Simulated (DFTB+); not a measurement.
## Run report: GeNH₃O, single-point calculation

The run: single-point calculation of GeNH₃O, SMILES [NH2][Ge][OH]. Method and program: GFN2-xTB, R-SCC, dispersion built in (DFTB+ 25.1).

The geometry comes from this level: GFN2-xTB.

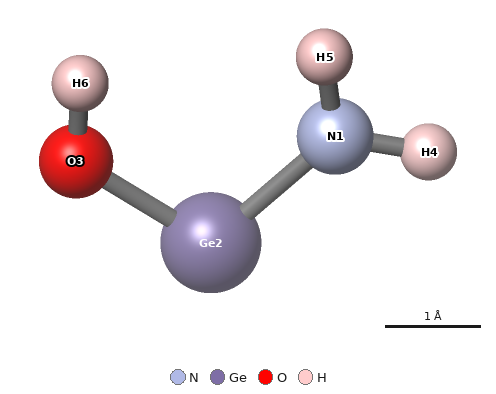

*The input geometry (ball-and-stick view, seen at a tilt; atoms are numbered from 1 in the order of the input). Sticks mark near contacts.*

**Input (dftb_in.hsd)**
```
Geometry = xyzFormat {
  <<< "geo.xyz"
}
Hamiltonian = xTB {
  Method = "GFN2-xTB"
  MaxSCCIterations = 100
  Mixer = Simple {
    MixingParameter = 0.4
  }
}
Options {
  WriteResultsTag = Yes
}
ParserOptions {
  ParserVersion = 14
}
```

**File geo.xyz**
```
6

N     -0.796200     0.047590    -0.563190
Ge     0.565410    -1.155820    -0.322690
O      1.481050    -0.287460     0.922730
H     -1.542260    -0.092830    -1.226380
H     -0.922260     0.939740    -0.106870
H      1.214260     0.548780     1.296400
```

Command:
```bash
dftb+ > run.log
```

**What the program printed**
```
|  DFTB+ development version (commit: a23bfb2)

Reading input file 'dftb_in.hsd'
Parser version: 14

--------------------------------------------------------------------------------

Processed input in HSD format written to 'dftb_pin.hsd'

Starting initialization...
--------------------------------------------------------------------------------
OpenMP threads:              1
Chosen random seed:          642289741
Current stacksize:           unlimited
Mode:                        Static calculation
Self consistent charges:     Yes
SCC-tolerance:                 0.100000E-04
Max. scc iterations:                    100
Shell resolved Hubbard:      Yes
Spin polarisation:           No
Nr. of up electrons:             9.000000
Nr. of down electrons:           9.000000
Periodic boundaries:         No
Electronic solver:           Relatively robust
Mixer:                       Simple mixer
Mixing parameter:                  0.400000
Max. SCC-cycles:                        100
tblite library version:      0.3.0
-> parametrization:          GFN2-xTB
-> repulsion:                Yes
-> dispersion:               Yes
-> halogen bonding:          No
-> electrostatics:           Yes
   -> isotropic:             Yes
   -> anisotropic:           Yes
   -> third-order:           Yes
Electronic temperature:              0.950045E-03 H      0.258520E-01 eV
Initial charges:             Set automatically (system chrg:   0.000E+00)
Included shells:             N:  s, p
                            Ge:  s, p, d
                             O:  s, p
                             H:  s
Extra options:
                             Mulliken analysis

--------------------------------------------------------------------------------

***  Geometry step: 0

 iSCC Total electronic   Diff electronic      SCC error
    1   -0.10476225E+02    0.00000000E+00    0.13434918E+01
    2   -0.10533378E+02   -0.10476225E+02    0.88449311E+00
    3   -0.10554872E+02   -0.57153071E-01    0.57502924E+00
    4   -0.10562853E+02   -0.21494243E-01    0.37847485E+00
    5   -0.10567562E+02   -0.79810242E-02    0.25780383E+00
    6   -0.10569394E+02   -0.47087514E-02    0.16691251E+00
    7   -0.10570913E+02   -0.18323533E-02    0.11921801E+00
    8   -0.10571298E+02   -0.15183825E-02    0.78746668E-01
    9   -0.10571845E+02   -0.38478056E-03    0.56877142E-01
   10   -0.10571879E+02   -0.54750370E-03    0.38822047E-01
   11   -0.10572094E+02   -0.33802129E-04    0.27933523E-01
   12   -0.10572061E+02   -0.21521360E-03    0.20130892E-01
   13   -0.10572154E+02    0.33046104E-04    0.14073721E-01
   14   -0.10572120E+02   -0.92544380E-04    0.10894941E-01
   15   -0.10572164E+02    0.33263361E-04    0.72450350E-02
   16   -0.10572141E+02   -0.43253027E-04    0.59089402E-02
   17   -0.10572162E+02    0.22700154E-04    0.39781523E-02
   18   -0.10572149E+02   -0.21580750E-04    0.32136046E-02
   19   -0.10572160E+02    0.13762500E-04    0.21954448E-02
   20   -0.10572152E+02   -0.11256165E-04    0.17525886E-02
   21   -0.10572158E+02    0.79353093E-05    0.12199203E-02
   22   -0.10572154E+02   -0.60322261E-05    0.95817872E-03
   23   -0.10572157E+02    0.44675384E-05    0.67840522E-03
   24   -0.10572154E+02   -0.32826183E-05    0.52494990E-03
   25   -0.10572156E+02    0.24856954E-05    0.37648934E-03
   26   -0.10572155E+02   -0.18010080E-05    0.28808232E-03
   27   -0.10572156E+02    0.13749678E-05    0.20860570E-03
   28   -0.10572155E+02   -0.99220794E-06    0.15830093E-03
   29   -0.10572156E+02    0.75844572E-06    0.11544542E-03
   30   -0.10572155E+02   -0.54768067E-06    0.87073276E-04
   31   -0.10572155E+02    0.41785224E-06    0.63831642E-04
   32   -0.10572155E+02   -0.30254643E-06    0.47930668E-04
   33   -0.10572155E+02    0.23010737E-06    0.35270008E-04
   34   -0.10572155E+02   -0.16716596E-06    0.26398878E-04
   35   -0.10572155E+02    0.12671122E-06    0.19478800E-04
   36   -0.10572155E+02   -0.92358805E-07    0.14545772E-04
   37   -0.10572155E+02    0.69783322E-07    0.10753838E-04
   38   -0.10572155E+02   -0.51019372E-07    0.80171331E-05

Total Energy:                      -10.5091039107 H         -285.9673 eV
Extrapolated to 0K:                -10.5091039107 H         -285.9673 eV
Total Mermin free energy:          -10.5091039107 H         -285.9673 eV
Force related energy:              -10.5091039107 H         -285.9673 eV

--------------------------------------------------------------------------------
--------------------------------------------------------------------------------
SCC                                    +       0.04 ( 94.1%)       0.07 ( 98.6%)
--------------------------------------------------------------------------------
Missing                                +       0.00 (  5.9%)       0.00 (  1.4%)
Total                                  =       0.04 (100.0%)       0.07 (100.0%)
--------------------------------------------------------------------------------
```

**File band.out**
```
 KPT            1  SPIN            1  KWEIGHT    1.0000000000000000
     1    -17.9193  2.00000
     2    -16.7149  2.00000
     3    -15.6605  2.00000
     4    -14.1293  2.00000
     5    -13.6660  2.00000
     6    -12.0505  2.00000
     7    -11.8244  2.00000
     8    -10.8958  2.00000
     9    -10.2926  2.00000
    10     -5.6390  0.00000
    11     -2.9485  0.00000
    12     -1.8633  0.00000
    13      1.7640  0.00000
    14      1.9377  0.00000
    15      2.3941  0.00000
    16      4.2384  0.00000
    17      5.2770  0.00000
    18      6.9628  0.00000
    19     11.6573  0.00000
    20     21.2532  0.00000
```

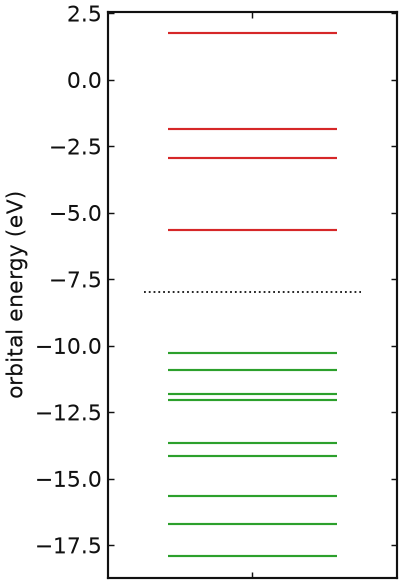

*Orbital energies near the frontier; the dotted line parts filled from empty levels, and levels within 0.02 eV of each other stand side by side.*

Highest filled −10.29 eV, lowest empty −5.64 eV, 4.65 eV apart.

**Key numbers**

```json
{"quantity": "outcome", "value": "converged"}
{"quantity": "Mermin free energy", "value": "−10.509104 hartree"}
{"quantity": "basis functions", "value": "20"}
{"quantity": "HOMO", "value": "−10.29 eV"}
{"quantity": "LUMO", "value": "−5.64 eV"}
{"quantity": "dipole moment", "value": "2.00 D"}
{"quantity": "hardware", "value": "1 thread of AMD EPYC (Zen 3), 32 GiB of memory available, shared host"}
{"quantity": "peak memory", "value": "0.071 GiB"}
```

Settings noted for this run: mixer_damping.

Run time: the DFTB+ run behind this (6 atoms in its input) needed 0.14 s (wall time) on one thread of AMD EPYC 7R43 (Zen 3). The machine was shared with other jobs.
